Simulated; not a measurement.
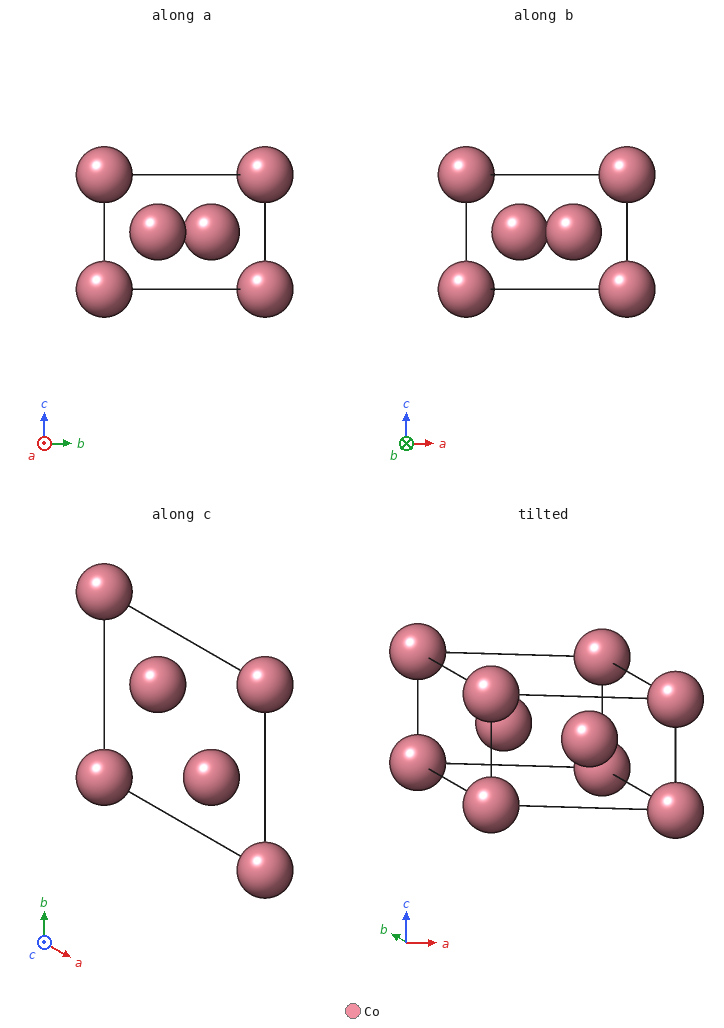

Structure drawing (spheres-only), viewed along the a axis, along the b axis, along the c axis and slightly off an axis. Lines trace the edges of the conventional unit cell.

Lattice parameters: a = 4.0187 Å, b = 4.0187 Å, c = 2.4797 Å, α = 90.000°, β = 90.000°, γ = 120.000°.

**Reconstruct the structure as a CIF in P1 with every atom of the cell.**

```cif
data_structure
_symmetry_space_group_name_H-M 'P 1'
_symmetry_Int_Tables_number 1
_cell_length_a 4.0187
_cell_length_b 4.0187
_cell_length_c 2.4797
_cell_angle_alpha 90.000
_cell_angle_beta 90.000
_cell_angle_gamma 120.000
_cell_volume 34.68
loop_
_atom_site_label
_atom_site_type_symbol
_atom_site_fract_x
_atom_site_fract_y
_atom_site_fract_z
_atom_site_occupancy
Co1 Co 0.0000 0.0000 0.0000 1
Co2 Co 0.3333 0.6667 0.5000 1
Co3 Co 0.6667 0.3333 0.5000 1
```

Its origin is a structure type filled with this element by a generator (whether the element takes this form wasn't checked). Earlier steps of the study may have refined or changed the cell and positions. A calculation with the program used it as input.
